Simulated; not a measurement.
GaSiSb (slab)

Input

```
crystal:
  lattice:
    - [4.3491655765, 0.0, 0.0]
    - [-2.1745827882, 3.7664878745, 0.0]
    - [0.0, 0.0, 17.7051451955]
  atoms:
    - { symbol: Ga, position: [0.3333333333, 0.6666666667, 0.2657501615] }
    - { symbol: Sb, position: [0.6666666667, 0.3333333333, 0.2259230272] }
    - { symbol: Si, position: [0.5555555556, 0.4444444444, 0.4967564569], spin: 2.0 }
basis:
  ecutwfc: 420
kpoints:
  mp_grid: { grid: [6, 6, 1] }
hamiltonian:
  xc: pbe
  pseudopotentials: { kind: paw, paw: { folder: soft_1 } }
  dispersion: d3bj
scf:
  occupations: { method: gaussian, width: 0.05 }
output:
  forces: true
  eigenvalues: true
  populations: true
  write_density: true
  write_potential: true
  elf: true
  volumetric_format: npy
magnetization:
  spin_polarized: true
efield:
  axis: 3
  dipole_correction: true
  ramp_width: 0.04
```

Run with:

```sh
dft run input.yaml --threads 1 --pin off --max-ram 3072MiB --backend cpu --events-out ev --progress --plain --runs-dir out
```

A point of a scan over the structure, not its minimum; PAW files of the earlier set (soft_1); spin-polarised.

Level of theory: DFT PBE+D3(BJ), scalar-relativistic, plane waves, PAW.

### What will maps of the valence pseudo-density, electron localisation function and spin density show?

Ga–Sb (2.61 Å): the density is about 0.44 e/Å³ at the midpoint; the ELF peaks at about 0.70 between the atoms.
Ga–Si (4.42 Å): ρ is about 0.02 e/Å³ halfway; the ELF is about 0.05 at the midpoint (no localised pair shows between them).
The spin density sits on Si: +0.5 μB in one cell of 3 atoms: a single local moment. The cell of the calculation (3 atoms) carries 0.6 μB of net spin moment.

### Does the calculation make it a metal, or give it a gap?

It is metallic or semimetallic at this level of theory: no gap opens.

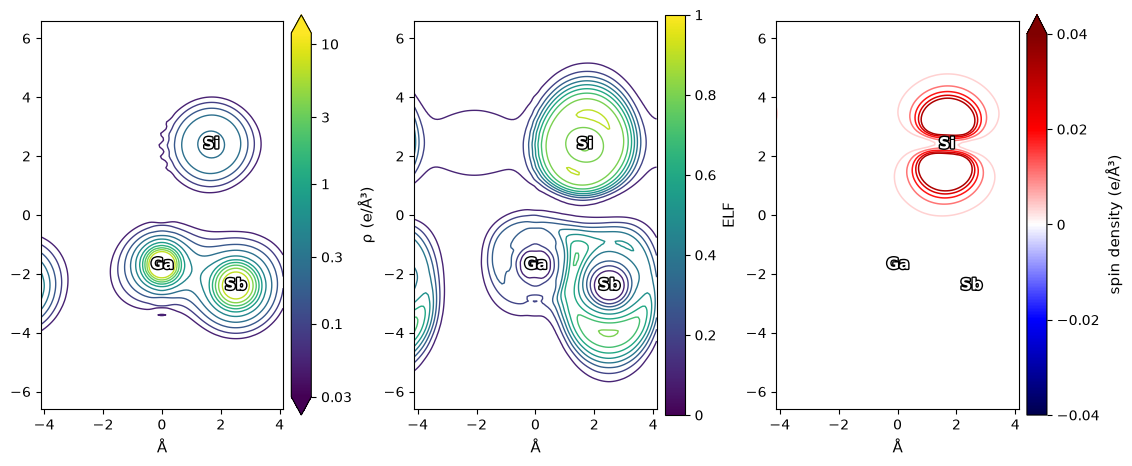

Computed valence pseudo-density, electron localisation function and spin density on the (110) plane of the calculation cell, a cut from vacuum to vacuum, in this order. 

Core electrons are frozen (PAW), and the valence fields are smoothed inside the atomic spheres.

Cost: the PBE+D3(BJ) single point behind this (3 atoms in its input) took 43 s on one thread of Arm Neoverse V2, with a peak memory of 0.49 GiB. The host was shared with other jobs. The program was a development build.
